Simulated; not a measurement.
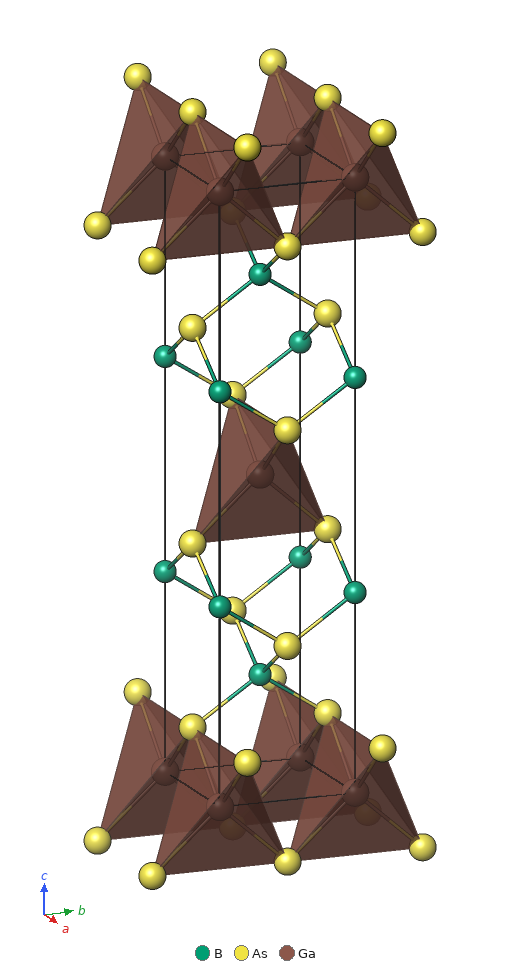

View slightly off an axis, drawn as a polyhedral model. The frame is the conventional unit cell; atoms at its boundary are shown with their periodic copies. Some atoms of the next cells are drawn as well.

GaB2As3, space group I-4m2 (No. 119), a = 3.560 Å, b = 3.560 Å, c = 15.562 Å, α = 90.00°, β = 90.00°, γ = 90.00°. It derives from a structure type filled with these elements by a generator (whether the compound takes this form wasn't checked). Earlier steps of the study, as a rule a relaxation of our own, may have changed the cell and positions, so they can lie some per cent off the listed ones. An electronic-structure calculation with the program was run on it.

This one geometry was computed with an electronic-structure code (DFT, plane waves, PAW) at three levels of theory: PBE with spin-orbit coupling, PBE and r2SCAN. It was relaxed beforehand with r2SCAN.

Q: Which level gives the highest pressure at this volume, and what does that say about its equilibrium volume?

A: Highest: PBE with spin-orbit coupling (2.4 GPa) and PBE (2.4 GPa), which points to the largest equilibrium volume. Lowest, with the smallest volume: r2SCAN (0.0 GPa). Levels within 0.5 GPa of each other can't be told apart.

Q: How does the band gap change with the level of theory?

A: PBE with spin-orbit coupling: a gap of 0.43 eV, indirect, though the smallest direct gap is only 8 meV larger; PBE: a gap of 0.52 eV, indirect, though the smallest direct gap is only 8 meV larger; r2SCAN: a gap of 0.75 eV, indirect, though the smallest direct gap is only 8 meV larger.

Q: Collect the results in a table.

A:
| level | cutoff (eV) | k-mesh of the run's cell | gap (eV) | pressure (GPa) |
| --- | --- | --- | --- | --- |
| PBE with spin-orbit coupling | 420 | 10×10×10 | 0.43 | 2.4 |
| PBE | 420 | 10×10×10 | 0.52 | 2.4 |
| r2SCAN | 500 | 10×10×10 | 0.75 | 0.0 |

Gaps are taken on the k-mesh, the band path or extra points of each run.

Timing: 3 timed runs behind this (inputs of 6 atoms) needed 35 s to 2.1 min of wall time each, on 4 threads of AMD EPYC (Zen 3). For example: PBE band structure, 35 s; r2SCAN single point, 56 s. Launch command: `dft run input.yaml --threads 4 --pin off --max-ram 6451MiB --backend cpu --events-out ev --progress --plain --runs-dir out`. Each time covers all that its run computed. The hosts were shared, so the times are rough. The program was a development build.
